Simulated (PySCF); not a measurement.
```xyz
4
charge 0, multiplicity 1
N     0.0000    0.0000    0.0000
Tl    2.2266    0.0000    0.0000
Tl   -1.1133    1.9283    0.0000
Tl   -1.1133   -1.9283    0.0000
```

What structure does this define?

It has 4 atoms: 3 thallium and 1 nitrogen (Tl₃N). This geometry has D3h symmetry. All atoms lie on one plane. Coordination: 1 N trigonal planar.

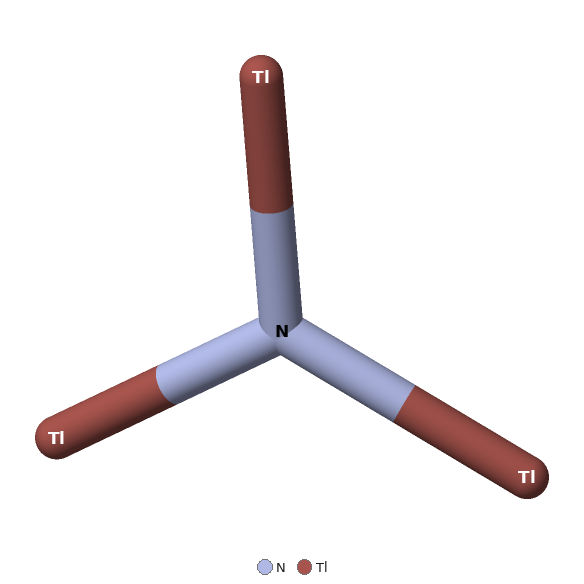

(Drawn from a calculation with PySCF.)

The PySCF run behind this (4 atoms in its input) took 47 s (wall time) on 2 threads of Arm Neoverse N1. The host was shared with other jobs.
